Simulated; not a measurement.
# One crystal, many levels of theory: WS2/WS2/WS2 (multilayer of trigonal-prismatic sheets), part 2 of 2

Aim: the gap of WS2/WS2/WS2 (multilayer of trigonal-prismatic sheets) at several levels of theory on one structure, with the time that each takes.

Density functionals, hybrids and G0W0, plane waves, PAW. Known limits of the many-body steps: finite bands, screening cutoff and k mesh; no spin-orbit coupling in G0W0; screening cutoff under 40 eV in some runs.

So far. Step 3 (PBE+SOC on the 9×9×1 mesh): Over mesh and listed points the gap is 1.079 eV, from k = Γ to k = (0.167, 0.167, 0.000). The least direct gap found is 1.643 eV, at k = (0.333, 0.333, 0.000). On the 9×9×1 mesh alone the same run gives 1.181 eV, so that mesh misses an edge of PBE+SOC: 1.181 − 1.079 = +0.102 eV. PBE+SOC against PBE: 1.079 − 1.134 = −0.055 eV, with the same mesh, set of files (read in its fully relativistic form for the spin-orbit run) and cutoff, and both edges at the same k points.

## Step 5: G0W0@PBE, 9×9×1 mesh, 617 empty bands, screening to 70 eV

G0W0 replaces the xc potential by a self-energy built once from the orbitals of the start. Levels are corrected in the window of bands that the input names, at points of the mesh.

This step: G0W0 on PBE, plane waves, PAW.

Contents of input.yaml:

```yaml
crystal:
  lattice:
    - [3.1558784816, 0.0, 0.0]
    - [-1.5779392408, 2.7330709363, 0.0]
    - [0.0, 0.0, 53.8]
  atoms:
    - { symbol: W, position: [0.3333333333, 0.6666666667, 0.3870100169] }
    - { symbol: S, position: [0.6666666667, 0.3333333333, 0.4162776184] }
    - { symbol: S, position: [0.6666666667, 0.3333333333, 0.3577055322] }
    - { symbol: W, position: [0.6666666667, 0.3333333333, 0.5] }
    - { symbol: S, position: [0.3333333333, 0.6666666667, 0.5292536339] }
    - { symbol: S, position: [0.3333333333, 0.6666666667, 0.4707463661] }
    - { symbol: W, position: [0.3333333333, 0.6666666667, 0.6129899831] }
    - { symbol: S, position: [0.6666666667, 0.3333333333, 0.6422944678] }
    - { symbol: S, position: [0.6666666667, 0.3333333333, 0.5837223816] }
  periodic: [true, true, false]
kpoints:
  mp_grid: { grid: [9, 9, 1] }
hamiltonian:
  xc: pbe
scf:
  occupations: { method: fixed }
  convergence: { dr2_threshold: 1.0e-10 }
gw:
  n_empty_bands: 617
  ecut_chi: 70.0
  qp_bands: [v3, c3]
  qp_kpoints: band_edges
  screening: { model: contour_deformation }
```

Run with:

```console
$ dft run input.yaml --threads 3 --pin off --max-ram 92160MiB --backend cuda --events-out ev --progress --plain --runs-dir out --devices 1 --max-vram 13GiB
```

Numbers of over 12 decimals in the logs are rounded to 6 here.

Output:

```text
GPUs: using 1 of 1 available (devices: 1).
[...]
GPU FFT provider: cuFFT
GPU libraries: cuBLAS 13.8.2, cuFFT 12.4.0, cuSOLVER 12.3.4
Crystal: 9 atoms, lattice volume = 464.038 Å³
Basis set: ecut = 420 eV, 8963 PW (Γ)
Bands: 48, of which v1, the nominal top of the filled ones, is band 39 counted from 1 (38 counted from 0)
Symmetry: 12 space group operations
[...]
k-points: 12 of 81 (time reversal used)
[...]
7    42     -2.9230   -15.0614    -4.0487   -19.6904  0.7434    -2.3345    -2.3428  root *
[...]
11    39     -5.6222   -18.9714     0.5744   -18.3608  0.7547    -5.6585    -5.6584  root
    11    40     -3.7698   -15.8590    -3.5171   -19.9233  0.7570    -3.2179    -3.2227  root
    11    41     -3.7564   -15.8553    -3.5057   -19.9285  0.7529    -3.1835    -3.1890  root
    11    42     -3.7563   -15.8586    -3.5058   -19.9319  0.7529    -3.1833    -3.1888  root
[key lines of the parts left out:]
SCF converged after 12 iterations
Free energy (F): -36574.142713 eV
Fermi energy:    -5.134113 eV
```

The job ended after 2.9 min (1 × NVIDIA H100 80GB HBM3 (shared by 6 runs) with 3 threads of AMD EPYC 7R13 (Zen 3), shared host; peak memory 3.4 GiB; 5.2 min of CPU time).

This step gave:

```yaml
bands_summed: 656
plane_waves_in_the_screening_matrix: 601
g0w0_gap_over_the_corrected_points: 1.722 eV
k_of_the_valence_top: 0, 0, 0
k_of_the_conduction_bottom: 0.1111, 0.2222, 0
starting_gap_on_the_mesh: 1.236 eV
z_at_the_valence_top: 0.7543
z_at_the_conduction_bottom: 0.7604
least_direct_g0w0_gap_over_the_corrected_points: 2.436 eV
```

Over 9 of 12 irreducible mesh points the G0W0 gap is 1.722 eV, from k = Γ to k = (0.111, 0.222, 0.000). The PBE gap of this run on the mesh is 1.236 eV. The two states that bound the G0W0 gap lie that far apart at the start, so the correction of the gap is 1.722 − 1.236 = +0.486 eV. The program's warnings for this run: eigensolver not converged.

## Step 6: The ladder

Each gap is the least one over the points named; times are wall times on shared hosts, not benchmarks. A G0W0 time includes the run's own self-consistent start. Runs with listed points see these and the mesh alone, so an edge that moves elsewhere is missed. Rows marked * are further runs, not shown as steps, whose inputs differ from the G0W0 step on the same start in the columns given; solver thresholds can differ too.

| level | mesh | files, cutoff | bands summed, screening | points | gap (eV) | valence top | conduction bottom | least direct gap (eV) | time |
| --- | --- | --- | --- | --- | --- | --- | --- | --- | --- |
| PBE | 9×9×1 | soft_2 PAW, 420 eV | - | mesh and path | 1.134 | Γ | (0.167, 0.167, 0.000) | 1.852 | 12 s |
| PBE+SOC | 9×9×1 | soft_2 PAW, 420 eV | - | mesh and listed points | 1.079 | Γ | (0.167, 0.167, 0.000) | 1.643 | 11 s |
| HSE06 | 9×9×1 | soft_2 PAW, 420 eV | - | mesh and listed points | 1.677 | Γ | (0.167, 0.167, 0.000) | 2.340 | 75 s |
| G0W0@PBE* | 9×9×1 | soft_2 PAW, 420 eV | 285, 38 eV | 9 of 12 irreducible mesh points | 1.675 | Γ | (0.111, 0.222, 0.000) | 2.462 | 49 s |
| G0W0@PBE | 9×9×1 | soft_2 PAW, 420 eV | 656, 70 eV | 9 of 12 irreducible mesh points | 1.722 | Γ | (0.111, 0.222, 0.000) | 2.436 | 2.9 min |

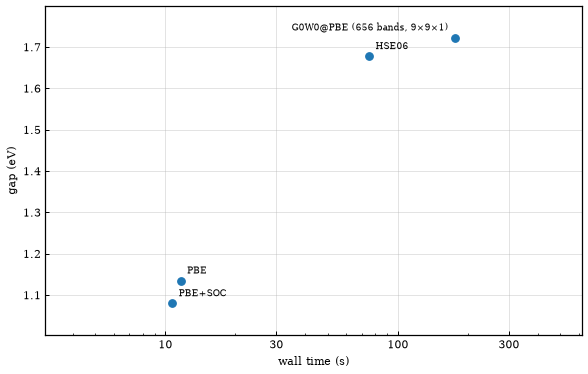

Gap against wall time for the runs shown as steps.

## Step 7: What came out

```yaml
pbe_over_mesh_and_path: 1.134 eV
pbe_soc_over_mesh_and_listed_points: 1.079 eV
hse06_over_mesh_and_listed_points: 1.677 eV
g0w0_pbe_656_bands_9x9x1_over_9_of_12_irreducible_mesh_points: 1.722 eV
known_limits: finite bands, screening cutoff and k mesh; no spin-orbit coupling in G0W0; screening cutoff under 40 eV in some runs
```

What this shows: The rows run from 1.079 eV (PBE+SOC) to 1.722 eV (G0W0@PBE (656 bands, 9×9×1)). They differ in bands and screening cutoff of G0W0 and the points over which the gap was sought as well as in level, so only pairs that share these are like for like. PBE+SOC against PBE: 1.079 − 1.134 = −0.055 eV, with the same mesh, set of files (read in its fully relativistic form for the spin-orbit run) and cutoff, and both edges at the same k points. The spin-orbit run sees mesh and listed points alone, so its gap is an upper bound: the coupling can move an edge off these points, the more so as this crystal has no centre of inversion, and the change over the zone, its sign included where it is small, is not known. HSE06 against PBE: 1.677 − 1.134 = +0.543 eV, with the same mesh, files and cutoff, and both edges at the same k points. G0W0@PBE (656 bands, 9×9×1) moves the gap of its own start on the mesh by 1.722 − 1.236 = +0.486 eV, between the same two levels. Over mesh and path, PBE puts the conduction bottom at k = (0.167, 0.167, 0.000), where no G0W0 correction was computed. The G0W0 gap over the whole zone is therefore not known from this run; at its settings it can only be equal to or under the 1.722 eV found, and no correction is carried over from another point. For the start itself the gap is 1.134 eV over mesh and path and 1.236 eV on the mesh of the G0W0 run. What spin-orbit coupling does to the G0W0 levels was not computed, so no sum with the G0W0 gap is formed. For G0W0@PBE: from 285 bands and 38 eV to 656 bands and 70 eV the gap moves by 1.722 − 1.675 = +0.047 eV; bands and screening cutoff rise together, so their parts are not told apart. Two runs can't test a law of convergence, so the limit is not known. For G0W0@PBE (656 bands, 9×9×1): the program's warnings for this run: eigensolver not converged. The G0W0 runs are scalar-relativistic. No pair of G0W0 runs that differ in the mesh alone is shown (9×9×1 is a supercell whose nearest images lie 28 Å apart), so the error from the mesh is not known here. G0W0 is shown with one set of atomic data (soft_2 PAW), so the error from the files is not known here. A screening cutoff under 40 eV is crude: G0W0@PBE with 285 bands at 38 eV.

[Paths, hosts, dates, memory and timing lines, banners, echoed tables and standing remarks are left out of the program output.]

[Logs are printed without paths, hosts, clocks, repeated set-up lines and the standing remarks that a program may print on its own settings, such as how far it seeks lower states.]

[Runs of the session that timed out or met a known fault of the program may be left out.]

[Cells called generated may have been cut or substituted from an entry of the Crystallography Open Database or the Materials Project.]

[Hosts, paths, dates, database ids (printed as entryN), source tags and the programs' standing remarks are cut or masked in the printed files.]
